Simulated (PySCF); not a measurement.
# BrH₅OSi₂: core binding energies at several levels of theory

Aim: compute the core binding energies of BrH₅OSi₂ (`[SiH3]O[SiH2]Br`) at several levels, and see how far they spread and what each costs.

The runs use PySCF 2.14.0, with density-fitted response routines of our own; the level of theory stands in each step. All values are computed, except where a source is named. Atoms count from 0, in the outputs and in this text.

## (1) The molecule as given

9 atoms, charge 0, multiplicity 1; geometry from: GFN2-xTB. The atoms were then displaced at random by about 0.01 Å, so the start is not that level's minimum.

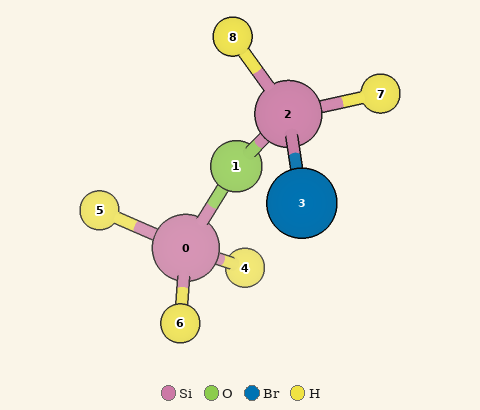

As it starts; silicon pink, oxygen green, bromine blue, hydrogen yellow, atoms numbered.

## (2) Optimising the geometry at PBE0-D3(BJ)/def2-SVP

Job settings and geometry (Å):

```
{"job": {"xc": "PBE0", "basis": "def2-SVP", "d3": "d3bj", "grid": 1, "shake": 0.01, "kind": "geom"}, "charge": 0, "multiplicity": 1}
Si    -1.589630    -0.154100    -0.178350
O     -0.105080     0.253360     0.295590
Si     1.482440     0.277930     0.328500
Br     2.260560    -1.146530    -1.175980
H     -2.159420     1.121530    -0.693530
H     -2.247270    -0.605260     1.037560
H     -1.483660    -1.152440    -1.216890
H      1.970640     1.600110    -0.079400
H      1.929230    -0.211780     1.648760
```

Launch:

```bash
$ OMP_NUM_THREADS=1 python probes_run.py task.json out
```

The driver reads the jobs from task.json and runs them one after another.

The log of the run:

```text
step   0  E = -3230.30344777  max force = 0.026886
step   1  E = -3230.31107996  max force = 0.005109
step   2  E = -3230.31118413  max force = 0.002415
step   3  E = -3230.31123132  max force = 0.001460
step   4  E = -3230.31126284  max force = 0.002029
step   5  E = -3230.31130015  max force = 0.001983
step   6  E = -3230.31131148  max force = 0.001088
step   7  E = -3230.31130917  max force = 0.000408
step   8  E = -3230.31130611  max force = 0.000768
step   9  E = -3230.31130561  max force = 0.000599
step  10  E = -3230.31130473  max force = 0.000296
optimisation converged
```

Run time: 84 s. Hardware: 1 thread of Arm Neoverse N1, shared host; peak memory 0.43 GiB.

Step by step:

```csv
step,energy from step 0 (eV),largest force component (eV/Å)
0,0.0000,1.3825
1,-0.2077,0.2627
2,-0.2105,0.1242
3,-0.2118,0.0751
4,-0.2127,0.1043
5,-0.2137,0.1020
6,-0.2140,0.0559
7,-0.2139,0.0210
8,-0.2138,0.0395
9,-0.2138,0.0308
10,-0.2138,0.0152
```

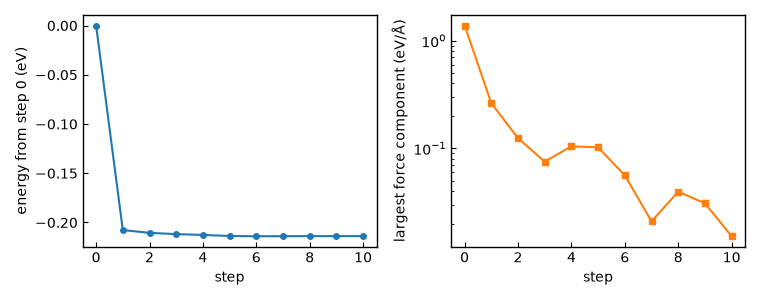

Energy and force, step by step.

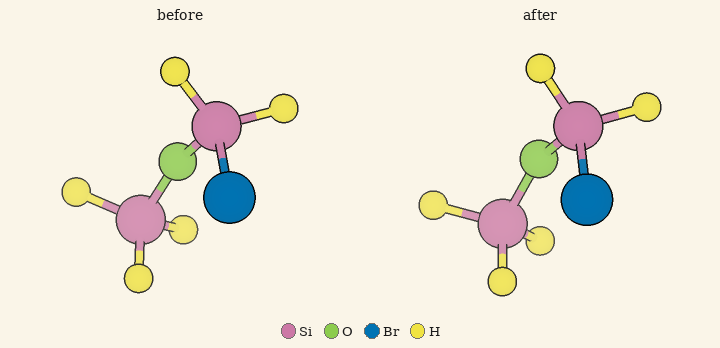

The geometry before (left) and after (right).

Distances of close pairs at the start and the end, largest changes first:

```csv
bond,before (Å),after (Å),change (Å)
Si0–O1,1.611,1.664,+0.054
O1–Si2,1.588,1.639,+0.051
Si0–H6,1.444,1.491,+0.047
Si0–H5,1.454,1.490,+0.036
Si2–H7,1.467,1.485,+0.018
Si2–Br3,2.213,2.226,+0.013
Si2–H8,1.477,1.485,+0.007
Si0–H4,1.489,1.490,+0.001
```

The end geometry stands in the next job.

```csv
at the end point,value
"rotational constants (GHz, main isotopes)","5.359, 1.185, 0.994"
dipole moment (D),1.04
```

## (3) X-ray photoelectron lines: SCAN, X2C

Job settings and geometry (Å):

```
{"job": {"kind": "xps"}, "charge": 0, "multiplicity": 1}
Si    -1.587476    -0.150183    -0.206717
O     -0.118220     0.351677     0.392920
Si     1.520128     0.311738     0.371261
Br     2.223822    -1.179856    -1.123949
H     -2.298376     1.026940    -0.781675
H     -2.388256    -0.721176     0.912748
H     -1.380986    -1.182320    -1.263313
H      2.055964     1.636087    -0.034675
H      2.032133    -0.110909     1.699314
```

With the program's defaults for keys left out, this is: delta-SCF UKS SCAN, pcX-2 on the ionised atom, pcseg-1 elsewhere, spin-free X2C.

The log of the run:

```text
ground state, core basis on atom 0 (Si), 144 functions
  cycle   1  E = -3257.06520184  |g| = 7.26e-01
  cycle   2  E = -3256.72530257  |g| = 1.50e+00
  cycle   3  E = -3257.16150195  |g| = 1.36e-01
  cycle   4  E = -3257.16563471  |g| = 5.65e-02
  cycle   5  E = -3257.16670740  |g| = 1.12e-02
  cycle   6  E = -3257.16674426  |g| = 2.42e-03
  cycle   7  E = -3257.16674873  |g| = 5.35e-04
  cycle   8  E = -3257.16674473  |g| = 7.29e-05
  E(ground) = -3257.33651791 Eh
hole in Si 1s of atom 0
  cycle   1  E = -3188.20833911  |g| = 4.35e+00
  cycle   2  E = -3186.83653522  |g| = 2.42e+00
  cycle   3  E = -3185.29551099  |g| = 1.99e+00
  cycle   4  E = -3189.11490296  |g| = 5.24e-01
  cycle   5  E = -3189.18303638  |g| = 4.20e-01
  cycle   6  E = -3189.24685497  |g| = 1.14e-01
  cycle   7  E = -3189.25342909  |g| = 3.45e-02
  cycle   8  E = -3189.25415705  |g| = 9.67e-03
  cycle   9  E = -3189.25421670  |g| = 2.56e-03
  cycle  10  E = -3189.25422228  |g| = 5.25e-04
  cycle  11  E = -3189.25421853  |g| = 1.30e-04
  E(ion) = -3189.43214594 Eh   <S^2> = 0.7523   hole on atom = 1.000   binding energy = 1847.772 eV
hole in Si 2p of atom 0
  cycle   1  E = -3252.86919896  |g| = 1.23e+00
  cycle   2  E = -3251.33789992  |g| = 1.50e+00
  cycle   3  E = -3252.90406323  |g| = 6.37e-01
  cycle   4  E = -3253.15181846  |g| = 2.26e-01
  cycle   5  E = -3253.16804583  |g| = 1.89e-01
  cycle   6  E = -3253.18253894  |g| = 1.51e-02
  cycle   7  E = -3253.18264204  |g| = 5.17e-03
  cycle   8  E = -3253.18265830  |g| = 8.90e-04
  cycle   9  E = -3253.18265941  |g| = 4.36e-04
  E(ion) = -3253.36378255 Eh   <S^2> = 0.7514   hole on atom = 1.002   binding energy = 108.104 eV
  2p3/2 = 107.846 eV   2p1/2 = 108.472 eV
ground state, core basis on atom 1 (O), 133 functions
  cycle   1  E = -3257.10151734  |g| = 1.13e-01
  cycle   2  E = -3257.09897132  |g| = 1.37e-01
  cycle   3  E = -3257.10195486  |g| = 5.09e-02
  cycle   4  E = -3257.10240313  |g| = 4.10e-03
  cycle   5  E = -3257.10240455  |g| = 6.22e-04
  cycle   6  E = -3257.10240365  |g| = 1.81e-04
  E(ground) = -3257.31173822 Eh
hole in O 1s of atom 1
  cycle   1  E = -3236.48530399  |g| = 2.23e+00
  cycle   2  E = -3235.89779970  |g| = 2.25e+00
  cycle   3  E = -3237.23726898  |g| = 4.42e-01
  cycle   4  E = -3237.27981281  |g| = 2.40e-01
  cycle   5  E = -3237.31894391  |g| = 5.74e-02
  cycle   6  E = -3237.32098466  |g| = 8.36e-03
  cycle   7  E = -3237.32102258  |g| = 2.45e-03
  cycle   8  E = -3237.32103179  |g| = 7.36e-04
  cycle   9  E = -3237.32103135  |g| = 1.76e-04
  E(ion) = -3237.53016739 Eh   <S^2> = 0.7620   hole on atom = 1.000   binding energy = 538.284 eV
ground state, core basis on atom 2 (Si), 144 functions
  cycle   1  E = -3257.16635209  |g| = 3.10e-01
  cycle   2  E = -3257.16086862  |g| = 2.09e-01
  cycle   3  E = -3257.16234159  |g| = 1.83e-01
  cycle   4  E = -3257.16869369  |g| = 1.87e-02
  cycle   5  E = -3257.16875587  |g| = 4.02e-03
  cycle   6  E = -3257.16876496  |g| = 4.85e-04
  E(ground) = -3257.33952522 Eh
hole in Si 1s of atom 2
  cycle   1  E = -3188.18096849  |g| = 4.35e+00
  cycle   2  E = -3187.71473649  |g| = 2.39e+00
  cycle   3  E = -3188.45347592  |g| = 1.04e+00
  cycle   4  E = -3189.15618714  |g| = 3.51e-01
  cycle   5  E = -3189.23087365  |g| = 8.82e-02
  cycle   6  E = -3189.23282651  |g| = 7.44e-02
  cycle   7  E = -3189.23518930  |g| = 2.12e-02
  cycle   8  E = -3189.23539167  |g| = 2.99e-03
  cycle   9  E = -3189.23539474  |g| = 9.24e-04
  cycle  10  E = -3189.23539544  |g| = 2.74e-04
  E(ion) = -3189.41193555 Eh   <S^2> = 0.7523   hole on atom = 1.000   binding energy = 1848.404 eV
hole in Si 2p of atom 2
  cycle   1  E = -3252.84425835  |g| = 1.24e+00
  cycle   2  E = -3252.36966624  |g| = 1.36e+00
  cycle   3  E = -3253.03752522  |g| = 4.26e-01
  cycle   4  E = -3253.16111036  |g| = 1.02e-01
  cycle   5  E = -3253.16731923  |g| = 2.48e-02
  cycle   6  E = -3253.16755723  |g| = 1.52e-02
  cycle   7  E = -3253.16764871  |g| = 6.47e-03
  cycle   8  E = -3253.16766693  |g| = 7.62e-04
  cycle   9  E = -3253.16766666  |g| = 2.15e-04
  E(ion) = -3253.34727910 Eh   <S^2> = 0.7520   hole on atom = 1.003   binding energy = 108.635 eV
  2p3/2 = 108.371 eV   2p1/2 = 108.999 eV
```

It took 34 s on 1 thread of Arm Neoverse N1, shared host; peak memory 0.43 GiB.

Binding energies by hole, beside the orbital energy of the ground state; the difference holds orbital relaxation and, for a density functional, its self-interaction error:

```csv
hole,stands for,environment,ΔSCF (eV; 2p as the shell's mean),−ε (eV),⟨S²⟩
Si1s on Si0,Si0,"silicon bonded to O, 3 H",1847.77,1794.3,0.752
Si2p on Si0,Si0,"silicon bonded to O, 3 H",108.05,97.0,0.751
O1s on O1,O1,oxygen bonded to 2 Si,538.28,517.0,0.762
Si1s on Si2,Si2,"silicon bonded to Br, O, 2 H",1848.40,1795.0,0.752
Si2p on Si2,Si2,"silicon bonded to Br, O, 2 H",108.58,97.7,0.752
```

With the spin-orbit splitting: Si0 2p3/2 107.85, 2p1/2 108.47 eV; Si2 2p3/2 108.37, 2p1/2 109.00 eV. The table gives each 2p level as the mean over the whole 2p shell (two parts 2p3/2, one part 2p1/2), which differs a little from the single hole in the log.

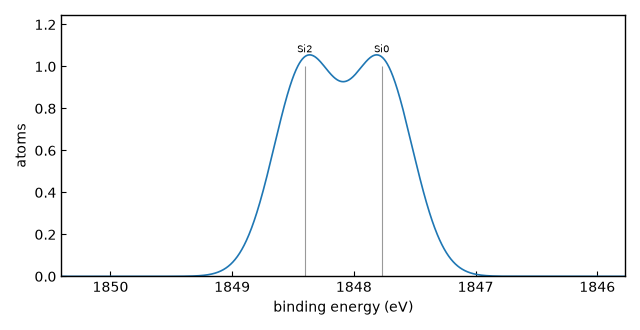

The Si1s photoelectron lines, weighted by the number of atoms. Lines are broadened to a width of 0.60 eV (Gaussian).

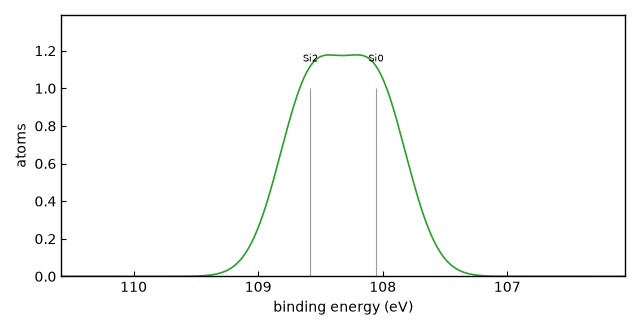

The Si2p photoelectron lines, weighted by the number of atoms. Lines are broadened to a width of 0.60 eV (Gaussian).

## (4) Core holes by ΔSCF: B3LYP, X2C

Same as in step 3 but for these lines:

```diff
@@ -1,2 +1,2 @@
-{"job": {"kind": "xps"}, "charge": 0, "multiplicity": 1}
+{"job": {"kind": "xps", "xc": "B3LYP"}, "charge": 0, "multiplicity": 1}
 Si    -1.587476    -0.150183    -0.206717
```

Method: delta-SCF UKS B3LYP, pcX-2 on the ionised atom, pcseg-1 elsewhere, spin-free X2C.

The log of the run:

```text
ground state, core basis on atom 0 (Si), 144 functions
  cycle   1  E = -3257.16742080  |g| = 7.41e-01
  cycle   2  E = -3256.91485111  |g| = 1.36e+00
  cycle   3  E = -3257.26937357  |g| = 1.09e-01
  cycle   4  E = -3257.27211345  |g| = 4.28e-02
  cycle   5  E = -3257.27269172  |g| = 7.13e-03
  cycle   6  E = -3257.27270717  |g| = 1.20e-03
  cycle   7  E = -3257.27270547  |g| = 1.69e-04
  E(ground) = -3257.27574656 Eh
hole in Si 1s of atom 0
  cycle   1  E = -3188.35303114  |g| = 4.38e+00
  cycle   2  E = -3187.14386059  |g| = 2.34e+00
  cycle   3  E = -3187.84570771  |g| = 1.60e+00
  cycle   4  E = -3189.27402537  |g| = 5.75e-01
  cycle   5  E = -3189.36892533  |g| = 3.59e-01
  cycle   6  E = -3189.41653930  |g| = 3.70e-02
  cycle   7  E = -3189.41714588  |g| = 1.85e-02
  cycle   8  E = -3189.41735408  |g| = 4.38e-03
  cycle   9  E = -3189.41737198  |g| = 3.87e-04
  E(ion) = -3189.42037859 Eh   <S^2> = 0.7517   hole on atom = 1.000   binding energy = 1846.439 eV
hole in Si 2p of atom 0
  cycle   1  E = -3252.98393731  |g| = 1.22e+00
  cycle   2  E = -3252.43975676  |g| = 1.23e+00
  cycle   3  E = -3253.20189871  |g| = 3.75e-01
  cycle   4  E = -3253.29638814  |g| = 9.29e-02
  cycle   5  E = -3253.29705986  |g| = 1.01e-01
  cycle   6  E = -3253.30104632  |g| = 1.46e-02
  cycle   7  E = -3253.30112695  |g| = 4.39e-03
  cycle   8  E = -3253.30114089  |g| = 1.35e-03
  cycle   9  E = -3253.30114406  |g| = 2.97e-04
  E(ion) = -3253.30416856 Eh   <S^2> = 0.7517   hole on atom = 1.002   binding energy = 108.072 eV
  2p3/2 = 107.818 eV   2p1/2 = 108.440 eV
ground state, core basis on atom 1 (O), 133 functions
  cycle   1  E = -3257.23385872  |g| = 7.27e-02
  cycle   2  E = -3257.23340658  |g| = 6.44e-02
  cycle   3  E = -3257.23394627  |g| = 3.65e-02
  cycle   4  E = -3257.23416824  |g| = 2.94e-03
  cycle   5  E = -3257.23417154  |g| = 4.74e-04
  E(ground) = -3257.23750042 Eh
hole in O 1s of atom 1
  cycle   1  E = -3236.63360417  |g| = 2.24e+00
  cycle   2  E = -3236.22029647  |g| = 2.19e+00
  cycle   3  E = -3237.42095303  |g| = 3.33e-01
  cycle   4  E = -3237.44933320  |g| = 1.47e-01
  cycle   5  E = -3237.46316183  |g| = 3.08e-02
  cycle   6  E = -3237.46368837  |g| = 3.37e-03
  cycle   7  E = -3237.46369398  |g| = 9.92e-04
  cycle   8  E = -3237.46369195  |g| = 2.28e-04
  E(ion) = -3237.46741264 Eh   <S^2> = 0.7567   hole on atom = 1.000   binding energy = 537.971 eV
ground state, core basis on atom 2 (Si), 144 functions
  cycle   1  E = -3257.27407170  |g| = 1.82e-01
  cycle   2  E = -3257.27255310  |g| = 1.26e-01
  cycle   3  E = -3257.27387886  |g| = 8.58e-02
  cycle   4  E = -3257.27520570  |g| = 1.22e-02
  cycle   5  E = -3257.27522757  |g| = 2.31e-03
  cycle   6  E = -3257.27522944  |g| = 1.44e-04
  E(ground) = -3257.27857034 Eh
hole in Si 1s of atom 2
  cycle   1  E = -3188.32499115  |g| = 4.39e+00
  cycle   2  E = -3188.24309751  |g| = 2.21e+00
  cycle   3  E = -3188.88789660  |g| = 8.85e-01
  cycle   4  E = -3189.33644030  |g| = 3.15e-01
  cycle   5  E = -3189.39690778  |g| = 4.97e-02
  cycle   6  E = -3189.39789176  |g| = 2.39e-02
  cycle   7  E = -3189.39806820  |g| = 1.08e-02
  cycle   8  E = -3189.39811755  |g| = 1.18e-03
  cycle   9  E = -3189.39812059  |g| = 2.30e-04
  E(ion) = -3189.40146904 Eh   <S^2> = 0.7518   hole on atom = 1.000   binding energy = 1847.030 eV
hole in Si 2p of atom 2
  cycle   1  E = -3252.95814389  |g| = 1.23e+00
  cycle   2  E = -3252.70889811  |g| = 1.21e+00
  cycle   3  E = -3253.20798863  |g| = 3.40e-01
  cycle   4  E = -3253.28200793  |g| = 7.42e-02
  cycle   5  E = -3253.28511256  |g| = 1.92e-02
  cycle   6  E = -3253.28525066  |g| = 9.54e-03
  cycle   7  E = -3253.28528518  |g| = 1.61e-03
  cycle   8  E = -3253.28528642  |g| = 3.01e-04
  E(ion) = -3253.28865604 Eh   <S^2> = 0.7524   hole on atom = 1.002   binding energy = 108.571 eV
  2p3/2 = 108.301 eV   2p1/2 = 108.926 eV
```

Run time: 56 s. Hardware: 1 thread of Arm Neoverse N1, shared host; peak memory 0.52 GiB.

The holes in one table. −ε is the ground-state orbital energy:

```csv
hole,stands for,environment,ΔSCF (eV; 2p as the shell's mean),−ε (eV),⟨S²⟩
Si1s on Si0,Si0,"silicon bonded to O, 3 H",1846.44,1803.8,0.752
Si2p on Si0,Si0,"silicon bonded to O, 3 H",108.03,99.6,0.752
O1s on O1,O1,oxygen bonded to 2 Si,537.97,521.2,0.757
Si1s on Si2,Si2,"silicon bonded to Br, O, 2 H",1847.03,1804.6,0.752
Si2p on Si2,Si2,"silicon bonded to Br, O, 2 H",108.51,100.3,0.752
```

With the spin-orbit splitting: Si0 2p3/2 107.82, 2p1/2 108.44 eV; Si2 2p3/2 108.30, 2p1/2 108.93 eV. The table gives each 2p level as the mean over the whole 2p shell (two parts 2p3/2, one part 2p1/2), which differs a little from the single hole in the log.

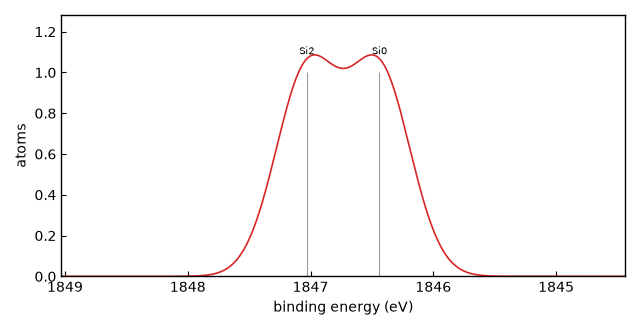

The Si1s photoelectron lines, weighted by the number of atoms. Lines are broadened to a width of 0.60 eV (Gaussian).

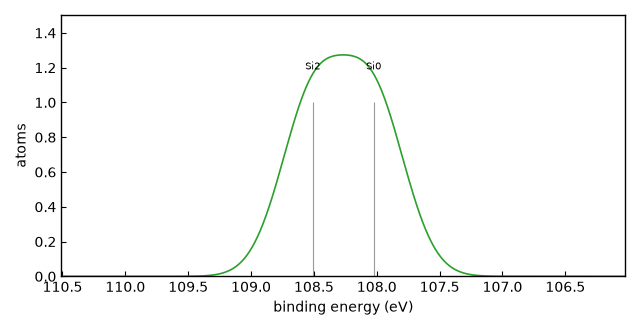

The Si2p photoelectron lines, weighted by the number of atoms. Lines are broadened to a width of 0.60 eV (Gaussian).

## (5) X-ray photoelectron lines: PBE0, X2C

Same as in step 4 but for these lines:

```diff
@@ -1,2 +1,2 @@
-{"job": {"kind": "xps", "xc": "B3LYP"}, "charge": 0, "multiplicity": 1}
+{"job": {"kind": "xps", "xc": "PBE0"}, "charge": 0, "multiplicity": 1}
 Si    -1.587476    -0.150183    -0.206717
```

With the program's defaults for keys left out, this is: delta-SCF UKS PBE0, pcX-2 on the ionised atom, pcseg-1 elsewhere, spin-free X2C.

The log of the run:

```text
ground state, core basis on atom 0 (Si), 144 functions
  cycle   1  E = -3256.47146556  |g| = 6.71e-01
  cycle   2  E = -3256.31325752  |g| = 1.12e+00
  cycle   3  E = -3256.55684975  |g| = 8.72e-02
  cycle   4  E = -3256.55860060  |g| = 3.21e-02
  cycle   5  E = -3256.55892977  |g| = 5.22e-03
  cycle   6  E = -3256.55893600  |g| = 7.28e-04
  cycle   7  E = -3256.55893640  |g| = 1.25e-04
  E(ground) = -3256.56127680 Eh
hole in Si 1s of atom 0
  cycle   1  E = -3187.67086500  |g| = 4.38e+00
  cycle   2  E = -3186.67545183  |g| = 2.21e+00
  cycle   3  E = -3187.52109030  |g| = 1.41e+00
  cycle   4  E = -3188.63113854  |g| = 4.85e-01
  cycle   5  E = -3188.70061874  |g| = 3.03e-01
  cycle   6  E = -3188.73514308  |g| = 2.96e-02
  cycle   7  E = -3188.73551666  |g| = 1.37e-02
  cycle   8  E = -3188.73563046  |g| = 3.34e-03
  cycle   9  E = -3188.73563710  |g| = 3.13e-04
  E(ion) = -3188.73796033 Eh   <S^2> = 0.7518   hole on atom = 1.000   binding energy = 1845.566 eV
hole in Si 2p of atom 0
  cycle   1  E = -3252.28346702  |g| = 1.22e+00
  cycle   2  E = -3252.32352279  |g| = 8.95e-01
  cycle   3  E = -3252.58549425  |g| = 1.62e-01
  cycle   4  E = -3252.59801529  |g| = 7.49e-02
  cycle   5  E = -3252.59959344  |g| = 3.73e-02
  cycle   6  E = -3252.60017207  |g| = 4.49e-03
  cycle   7  E = -3252.60018187  |g| = 1.39e-03
  cycle   8  E = -3252.60018304  |g| = 3.94e-04
  E(ion) = -3252.60251574 Eh   <S^2> = 0.7520   hole on atom = 1.002   binding energy = 107.723 eV
  2p3/2 = 107.470 eV   2p1/2 = 108.088 eV
ground state, core basis on atom 1 (O), 133 functions
  cycle   1  E = -3256.52111147  |g| = 9.37e-02
  cycle   2  E = -3256.52080585  |g| = 5.54e-02
  cycle   3  E = -3256.52095369  |g| = 4.93e-02
  cycle   4  E = -3256.52137051  |g| = 2.23e-03
  cycle   5  E = -3256.52137197  |g| = 4.13e-04
  E(ground) = -3256.52405544 Eh
hole in O 1s of atom 1
  cycle   1  E = -3235.93369834  |g| = 2.24e+00
  cycle   2  E = -3235.65587661  |g| = 2.07e+00
  cycle   3  E = -3236.73348282  |g| = 3.04e-01
  cycle   4  E = -3236.75942772  |g| = 1.14e-01
  cycle   5  E = -3236.76765864  |g| = 2.58e-02
  cycle   6  E = -3236.76803012  |g| = 2.69e-03
  cycle   7  E = -3236.76803530  |g| = 9.20e-04
  cycle   8  E = -3236.76803801  |g| = 2.38e-04
  E(ion) = -3236.77107503 Eh   <S^2> = 0.7579   hole on atom = 1.000   binding energy = 537.506 eV
ground state, core basis on atom 2 (Si), 144 functions
  cycle   1  E = -3256.56048990  |g| = 2.23e-01
  cycle   2  E = -3256.55900659  |g| = 1.24e-01
  cycle   3  E = -3256.55971525  |g| = 1.04e-01
  cycle   4  E = -3256.56168107  |g| = 9.37e-03
  cycle   5  E = -3256.56169788  |g| = 1.57e-03
  cycle   6  E = -3256.56169869  |g| = 1.22e-04
  E(ground) = -3256.56430987 Eh
hole in Si 1s of atom 2
  cycle   1  E = -3187.64162581  |g| = 4.38e+00
  cycle   2  E = -3187.77291011  |g| = 2.04e+00
  cycle   3  E = -3188.32614376  |g| = 7.82e-01
  cycle   4  E = -3188.67222927  |g| = 2.62e-01
  cycle   5  E = -3188.71381261  |g| = 4.20e-02
  cycle   6  E = -3188.71430538  |g| = 2.68e-02
  cycle   7  E = -3188.71456561  |g| = 7.00e-03
  cycle   8  E = -3188.71458997  |g| = 7.16e-04
  cycle   9  E = -3188.71459014  |g| = 1.86e-04
  E(ion) = -3188.71721698 Eh   <S^2> = 0.7518   hole on atom = 1.000   binding energy = 1846.213 eV
hole in Si 2p of atom 2
  cycle   1  E = -3252.25677877  |g| = 1.22e+00
  cycle   2  E = -3252.10952535  |g| = 1.10e+00
  cycle   3  E = -3252.52138771  |g| = 3.06e-01
  cycle   4  E = -3252.58085199  |g| = 6.09e-02
  cycle   5  E = -3252.58286374  |g| = 1.89e-02
  cycle   6  E = -3252.58299045  |g| = 8.47e-03
  cycle   7  E = -3252.58302058  |g| = 1.19e-03
  cycle   8  E = -3252.58302064  |g| = 3.00e-04
  E(ion) = -3252.58566545 Eh   <S^2> = 0.7529   hole on atom = 1.002   binding energy = 108.264 eV
  2p3/2 = 107.997 eV   2p1/2 = 108.618 eV
```

It took 54 s on 1 thread of Arm Neoverse N1, shared host; peak memory 0.53 GiB.

The holes in one table. −ε is the ground-state orbital energy:

```csv
hole,stands for,environment,ΔSCF (eV; 2p as the shell's mean),−ε (eV),⟨S²⟩
Si1s on Si0,Si0,"silicon bonded to O, 3 H",1845.57,1807.5,0.752
Si2p on Si0,Si0,"silicon bonded to O, 3 H",107.68,100.3,0.752
O1s on O1,O1,oxygen bonded to 2 Si,537.51,523.4,0.758
Si1s on Si2,Si2,"silicon bonded to Br, O, 2 H",1846.21,1808.4,0.752
Si2p on Si2,Si2,"silicon bonded to Br, O, 2 H",108.20,101.1,0.753
```

With the spin-orbit splitting: Si0 2p3/2 107.47, 2p1/2 108.09 eV; Si2 2p3/2 108.00, 2p1/2 108.62 eV. The table gives each 2p level as the mean over the whole 2p shell (two parts 2p3/2, one part 2p1/2), which differs a little from the single hole in the log.

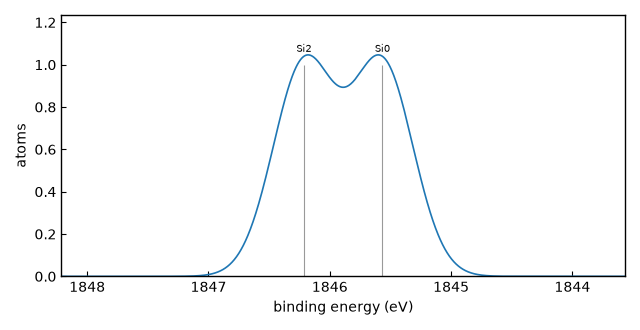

The Si1s photoelectron lines, weighted by the number of atoms. Lines are broadened to a width of 0.60 eV (Gaussian).

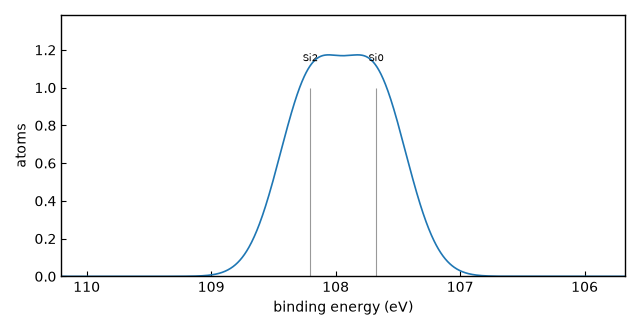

The Si2p photoelectron lines, weighted by the number of atoms. Lines are broadened to a width of 0.60 eV (Gaussian).

(Part 1 of 3 ends here.)
